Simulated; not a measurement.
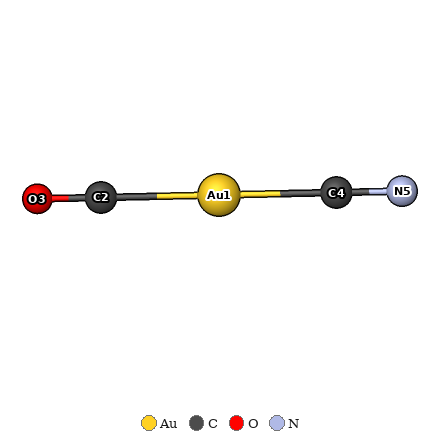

The system is Au(CO)(CN) (C2AuNO); the picture shows the reference structure. The first coordinate is: angle C2–Au1–C4 (carried through 180); the second: change of the bonds Au1–C2, Au1–C4, all alike. Nothing is relaxed (all other coordinates rigid). The scan uses a 15 × 15 grid; 120 points were computed and 105 follow by symmetry. Points are written as (first, second). All energies are given in eV relative to the lowest grid point. Method: RHF/def2-TZVP.

Its coordinates:

| atom | x (Å) | y (Å) | z (Å) |
| --- | --- | --- | --- |
| Au | 0.0000 | 0.0001 | 0.0027 |
| C | 0.0427 | 0.0305 | 2.0390 |
| O | 0.0657 | 0.0468 | 3.1345 |
| C | -0.0423 | -0.0303 | -2.0218 |
| N | -0.0660 | -0.0471 | -3.1545 |

Range: angle C2–Au1–C4 (carried through 180) from 140.0 to 220.0°; change of the bonds Au1–C2, Au1–C4, all alike from −0.223 to 0.345 Å.

### What landscape does the calculation give?

The lowest grid point is at (180.0°, 0.020 Å). No other kind of well shows on this grid. The highest grid point, (140.0°, −0.223 Å), lies 2.01 eV above the lowest. Round the minimum the two coordinates are nearly uncoupled.

| second ↓, first → | 140.0 | 145.7 | 151.4 | 157.1 | 162.9 | 168.6 | 174.3 | 180.0 | 185.7 | 191.4 | 197.1 | 202.9 | 208.6 | 214.3 | 220.0 |
| --- | --- | --- | --- | --- | --- | --- | --- | --- | --- | --- | --- | --- | --- | --- | --- |
| 0.345 | 1.22 | 1.16 | 1.10 | 1.05 | 1.01 | 0.97 | 0.96 | 0.95 | 0.96 | 0.97 | 1.01 | 1.05 | 1.10 | 1.16 | 1.22 |
| 0.305 | 1.10 | 1.02 | 0.96 | 0.90 | 0.86 | 0.82 | 0.80 | 0.79 | 0.80 | 0.82 | 0.86 | 0.90 | 0.96 | 1.02 | 1.10 |
| 0.264 | 0.98 | 0.90 | 0.82 | 0.76 | 0.71 | 0.67 | 0.64 | 0.64 | 0.64 | 0.67 | 0.71 | 0.76 | 0.82 | 0.90 | 0.98 |
| 0.223 | 0.86 | 0.77 | 0.69 | 0.62 | 0.56 | 0.52 | 0.49 | 0.49 | 0.49 | 0.52 | 0.56 | 0.62 | 0.69 | 0.77 | 0.86 |
| 0.183 | 0.77 | 0.67 | 0.58 | 0.50 | 0.44 | 0.39 | 0.36 | 0.35 | 0.36 | 0.39 | 0.44 | 0.50 | 0.58 | 0.67 | 0.77 |
| 0.142 | 0.69 | 0.58 | 0.48 | 0.39 | 0.32 | 0.27 | 0.24 | 0.22 | 0.24 | 0.27 | 0.32 | 0.39 | 0.48 | 0.58 | 0.69 |
| 0.102 | 0.63 | 0.51 | 0.40 | 0.30 | 0.22 | 0.17 | 0.13 | 0.12 | 0.13 | 0.17 | 0.22 | 0.30 | 0.40 | 0.51 | 0.63 |
| 0.061 | 0.60 | 0.46 | 0.34 | 0.24 | 0.16 | 0.09 | 0.06 | 0.04 | 0.06 | 0.09 | 0.16 | 0.24 | 0.34 | 0.46 | 0.60 |
| 0.020 | 0.60 | 0.46 | 0.33 | 0.21 | 0.12 | 0.05 | 0.01 | 0.00 | 0.01 | 0.05 | 0.12 | 0.21 | 0.33 | 0.46 | 0.60 |
| −0.020 | 0.65 | 0.49 | 0.35 | 0.23 | 0.13 | 0.06 | 0.02 | 0.00 | 0.02 | 0.06 | 0.13 | 0.23 | 0.35 | 0.49 | 0.65 |
| −0.061 | 0.75 | 0.58 | 0.43 | 0.30 | 0.20 | 0.12 | 0.07 | 0.06 | 0.07 | 0.12 | 0.20 | 0.30 | 0.43 | 0.58 | 0.75 |
| −0.102 | 0.93 | 0.75 | 0.58 | 0.45 | 0.33 | 0.25 | 0.20 | 0.18 | 0.20 | 0.25 | 0.33 | 0.45 | 0.58 | 0.75 | 0.93 |
| −0.142 | 1.18 | 0.99 | 0.81 | 0.67 | 0.55 | 0.46 | 0.41 | 0.39 | 0.41 | 0.46 | 0.55 | 0.67 | 0.81 | 0.99 | 1.18 |
| −0.183 | 1.54 | 1.33 | 1.15 | 1.00 | 0.87 | 0.78 | 0.73 | 0.71 | 0.73 | 0.78 | 0.87 | 1.00 | 1.15 | 1.33 | 1.54 |
| −0.223 | 2.01 | 1.79 | 1.61 | 1.45 | 1.32 | 1.22 | 1.16 | 1.14 | 1.16 | 1.22 | 1.32 | 1.45 | 1.61 | 1.79 | 2.01 |

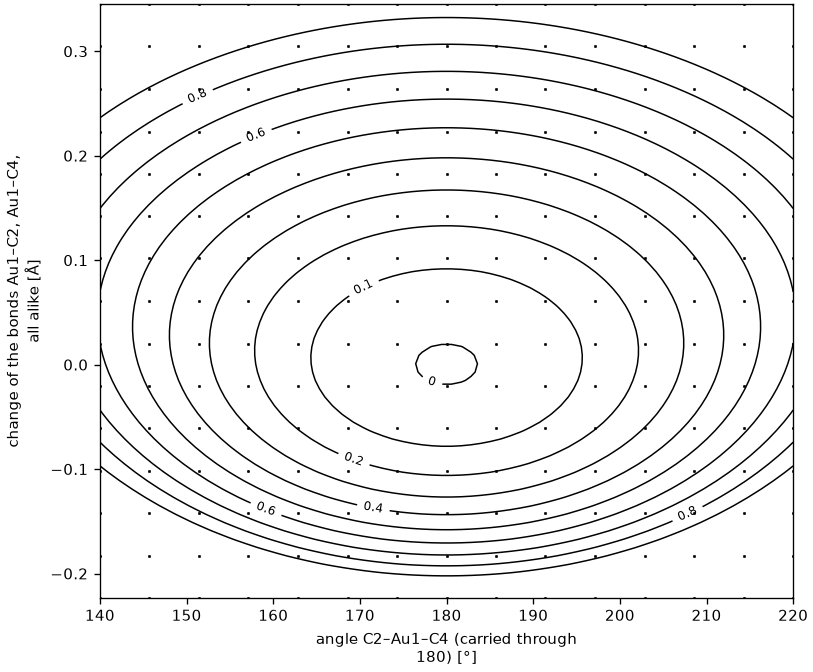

Drawn: contour lines labelled in eV (none above 0.9), dots at the grid points. Between grid points the surface is interpolated.

Each point was launched as `dft run input.yaml --threads 1 --pin off --max-ram 2560MiB --backend cpu --events-out ev --progress --plain --runs-dir out`. Time for the 120 points that were run: 16 min on 1 thread of Arm Neoverse N1, on a shared host.
